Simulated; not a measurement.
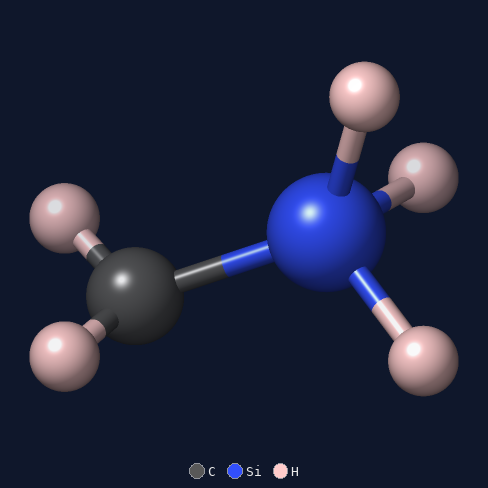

State: charge −1, singlet. The geometry was computed by an optimisation with PBE0-D4/def2-TZVPD. No frequency run is at hand to confirm it as a minimum. Level of theory: RKS PBE0-D4/def2-TZVPD.

Computed properties:

The species is CH₅Si⁻ (`[CH2-][SiH3]`).
- dispersion correction: −10.7 kJ/mol

Timing: the PBE0-D4/def2-TZVPD relaxation behind this (7 atoms in its input) took 13 s on 2 threads of Arm Neoverse V1. The host was shared with other jobs. The program was a development build.
